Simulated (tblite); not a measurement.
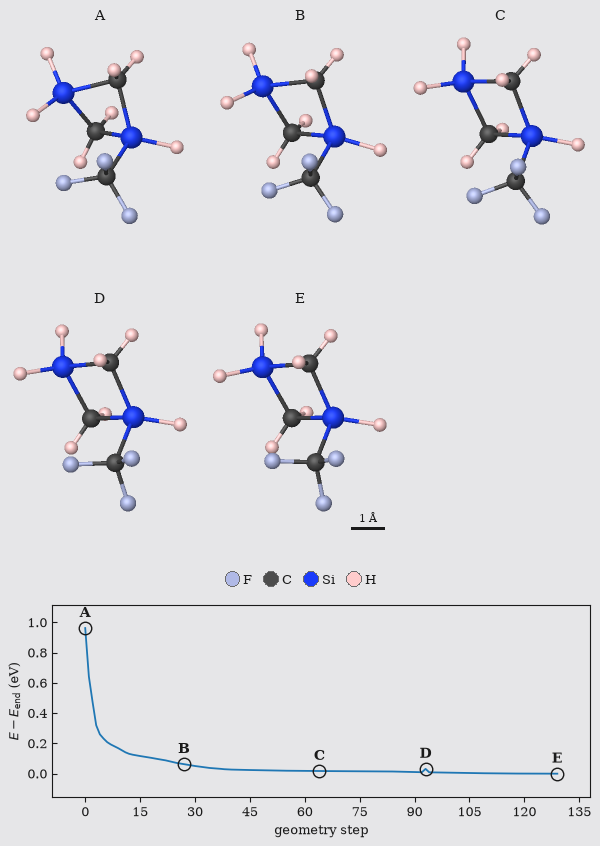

Frames of a relaxation of C$_{3}$H$_{7}$F$_{3}$Si$_{2}$, marked on the history of the run. Style: ball-and-stick. Shown from a free direction.

Computed with GFN2-xTB geometry optimisation, gas phase in tblite. 

> What happens along the run?

The energy falls by 0.963 eV in 129 geometry steps. An F atom moves most after the best rigid fit: 1.06 Å. Largest moves by element: F 1.06 Å, H 1.02 Å, Si 0.41 Å, C 0.32 Å. Among the contacts that change: C–Si 1.856 → 1.946 Å, C–Si 1.873 → 1.933 Å, C–F 1.406 → 1.350 Å, C–Si 1.861 → 1.908 Å. Bond angles that change, for instance: C–Si–H 113.0° → 123.4°, H–C–H 116.5° → 106.6°, C–Si–H 114.1° → 104.4°. Among other motions, torsion angles change about C–Si by about 35°. From step 0 to 27: an H atom moves most (0.48 Å), energy −0.900 eV. From step 27 to 64: an H atom moves most (0.61 Å), energy −0.046 eV. From step 64 to 93: an F atom moves most (0.59 Å), energy +0.014 eV. From step 93 to 129: an F atom moves most (0.21 Å), energy −0.032 eV.

| step | E − E(0), eV |
| --- | --- |
| 0 | 0.0000 |
| 1 | -0.3208 |
| 2 | -0.4873 |
| 3 | -0.6428 |
| 4 | -0.7025 |
| 5 | -0.7305 |
| 6 | -0.7543 |
| 7 | -0.7699 |
| 8 | -0.7819 |
| 9 | -0.7941 |
| 10 | -0.8082 |
| 16 | -0.8499 |
| 23 | -0.8805 |
| 29 | -0.9083 |
| 35 | -0.9268 |
| 41 | -0.9365 |
| 48 | -0.9402 |
| 54 | -0.9428 |
| 60 | -0.9443 |
| 66 | -0.9457 |
| 73 | -0.9464 |
| 79 | -0.9469 |
| 85 | -0.9490 |
| 91 | -0.9518 |
| 98 | -0.9562 |
| 104 | -0.9587 |
| 110 | -0.9603 |
| 116 | -0.9619 |
| 123 | -0.9626 |
| 129 | -0.9628 |

Cost: the GFN2-xTB geometry optimisation behind this (15 atoms in its input) took 0.8 s of wall time on one thread of Arm Neoverse V2, with a peak memory of 0.18 GiB. The host was shared with other jobs, which can slow a run.
